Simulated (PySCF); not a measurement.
ThNO (charge −1): single-point calculation

System: ThNO (Th(O)(N)-), charge −1.
Method: RKS PBE, Th Stuttgart RSC 1997 with ECP60, O def2-SVP, N def2-SVP; non-relativistic Hamiltonian with a scalar-relativistic core potential; density fitting (PySCF 2.14.0).

It belongs to a series of runs on one base structure; here: finer grid at the relaxed geometry.

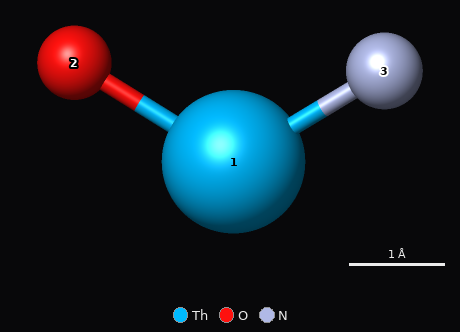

*The input geometry (ball-and-stick view, seen at a tilt; atoms are numbered from 1 in the order of the input). Sticks mark near contacts.*

Bond lengths as drawn: N–Th 1.91 Å and O–Th 1.98 Å.

Results in brief:

| quantity | value |
| --- | --- |
| outcome | converged |
| total energy | −537.442476 hartree |
| HOMO | 1.37 eV |
| LUMO | 1.49 eV |
| largest force (length of the vector) | 0.007 eV/Å |
| hardware | 2 threads of Arm Neoverse V2, 24 GiB of memory available, shared host |
| wall time | 48 s (CPU time 95 s) |
| peak memory | 1.1 GiB |

Notes:

The highest filled orbital lies above zero: either the extra electron isn't bound at this level, or the self-interaction error of the functional lifts the level.

Input:
```python
mol = gto.M(atom='''
Th    -0.53239     0.01499    -0.02065
O      0.45060    -0.01269     1.69248
N      0.50861    -0.01432    -1.62107''',
    basis={'Th': 'Stuttgart RSC 1997', 'O': 'def2-SVP', 'N': 'def2-SVP'},
    ecp={'Th': 'Stuttgart RSC 1997'},
    charge=-1, spin=0)
mf = dft.RKS(mol, xc='PBE')
mf.grids.atom_grid = (75, 302)  # f atoms: at least (60, 302), unpruned
mf = mf.density_fit()  # Th AutoAux, O def2-universal-JKFIT, N def2-universal-JKFIT
mf.conv_tol = 1e-09; mf.max_cycle = 55
mf.kernel(dm0)
```

The script is an equivalent of the set-up of the self-consistent field. The run itself was carried out by a driver, which started from the orbitals of the step before it where there was one and computed the further properties.

Run as:
```bash
OMP_NUM_THREADS=2 python <driver script>
```

Log:
```
init E= -537.44247553838
  HOMO = 0.0505081004880314  LUMO = 0.0546205098190415  gap/eV = 0.11190
cycle= 1 E= -537.442474795011  delta_E= 7.43e-07  |g|= 0.00155  |ddm|= 0.00861
  HOMO = 0.0499821550524707  LUMO = 0.0545235095925213  gap/eV = 0.12358
cycle= 2 E= -537.442371350217  delta_E= 0.000103  |g|= 0.0184  |ddm|= 0.0552
  HOMO = 0.0504626901264595  LUMO = 0.0546102274050795  gap/eV = 0.11286
cycle= 3 E= -537.442475527217  delta_E= -0.000104  |g|= 0.00024  |ddm|= 0.0502
  HOMO = 0.0504684149103031  LUMO = 0.0546134956486844  gap/eV = 0.11279
cycle= 4 E= -537.442475541669  delta_E= -1.45e-08  |g|= 8.39e-05  |ddm|= 0.000395
  HOMO = 0.0504737685745365  LUMO = 0.0546154290011048  gap/eV = 0.11270
cycle= 5 E= -537.442475543739  delta_E= -2.07e-09  |g|= 3.41e-05  |ddm|= 0.000422
  HOMO = 0.0504723861258702  LUMO = 0.0546146036953996  gap/eV = 0.11272
cycle= 6 E= -537.44247554404  delta_E= -3.01e-10  |g|= 1.75e-05  |ddm|= 7.98e-05
  HOMO = 0.0504660630922482  LUMO = 0.0546130895548345  gap/eV = 0.11285
Extra cycle  E= -537.442475528601  delta_E= 1.54e-08  |g|= 0.000223  |ddm|= 0.000683
SCF not converged.
init E= -537.44247553838
cycle= 1 E= -536.426136024618  delta_E= 1.02  |g|= 1.24  |ddm|= 5.79
cycle= 2 E= -535.765183468219  delta_E= 0.661  |g|= 2.86  |ddm|= 5.84
cycle= 3 E= -527.49662929603  delta_E= 8.27  |g|= 6.48  |ddm|= 6.02
cycle= 4 E= -506.715853470088  delta_E= 20.8  |g|= 12.8  |ddm|= 35.8
cycle= 5 E= -457.539866167458  delta_E= 49.2  |g|= 20.2  |ddm|=  155
...
  HOMO = 0.0504683279072466  LUMO = 0.154612663252813  gap/eV = 2.83391
cycle= 48 E= -537.442475512917  delta_E= -2.22e-09  |g|= 0.000263  |ddm|= 8.08e-05
  HOMO = 0.0504634389605911  LUMO = 0.15461104540438  gap/eV = 2.83400
cycle= 49 E= -537.44247552028  delta_E= -7.36e-09  |g|= 0.000216  |ddm|= 9.15e-05
  HOMO = 0.0504530260670002  LUMO = 0.154605578287271  gap/eV = 2.83414
cycle= 50 E= -537.442475529918  delta_E= -9.64e-09  |g|= 0.000133  |ddm|= 0.000148
  HOMO = 0.0504620938832652  LUMO = 0.154609978339657  gap/eV = 2.83401
cycle= 51 E= -537.442475530105  delta_E= -1.87e-10  |g|= 0.000148  |ddm|= 0.000106
  HOMO = 0.0504635253901107  LUMO = 0.154610761051249  gap/eV = 2.83399
cycle= 52 E= -537.442475531117  delta_E= -1.01e-09  |g|= 0.000148  |ddm|= 8.54e-05
  HOMO = 0.0504674936533576  LUMO = 0.154612475470593  gap/eV = 2.83393
cycle= 53 E= -537.442475530801  delta_E= 3.16e-10  |g|= 0.00016  |ddm|= 7.24e-05
  HOMO = 0.0504622898398246  LUMO = 0.15460935877951  gap/eV = 2.83399
cycle= 54 E= -537.442475533942  delta_E= -3.14e-09  |g|= 0.00013  |ddm|= 0.000102
  HOMO = 0.050468958831793  LUMO = 0.154612776741633  gap/eV = 2.83390
cycle= 55 E= -537.442475533079  delta_E= 8.63e-10  |g|= 0.000149  |ddm|= 7.79e-05
```

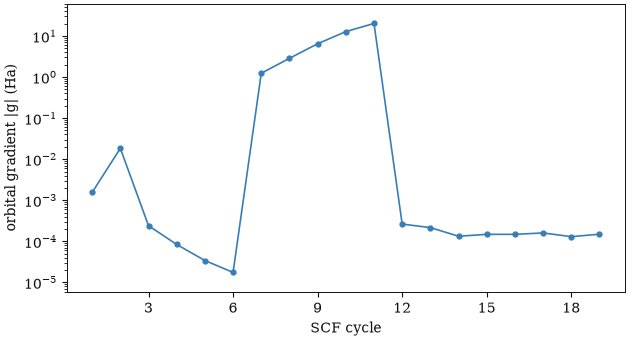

*Convergence of the self-consistent field: orbital gradient |g| against the SCF cycle.*

All cycles printed in the log are drawn one after another.

```
SCF not converged.
  HOMO = 0.0504102203678423  LUMO = 0.0545974182312508  gap/eV = 0.11394
macro= 0  E= -537.442475544126  delta_E= -1.10476e-08  |g|= 1.79538e-05  2 KF 6 JK
macro= 1  E= -537.442475544125  delta_E= 7.95808e-13  |g|= 9.42883e-06  1 KF 2 JK
macro X = 2  E=-537.442475544125  |g|= 9.42883e-06  total 4 KF 11 JK
converged SCF energy = -537.442475544125
```

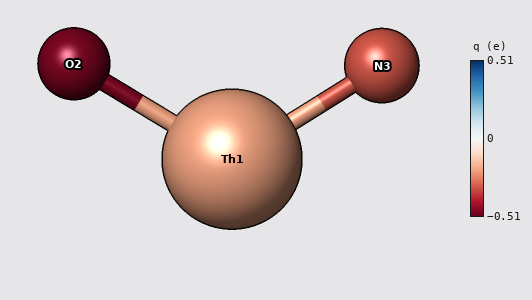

*Mulliken charges, as the colour of each atom (ball-and-stick view, seen on its broad side; atoms are numbered from 1 in the order of the input).*

By element: Th −0.20, O −0.48 and N −0.32 e.
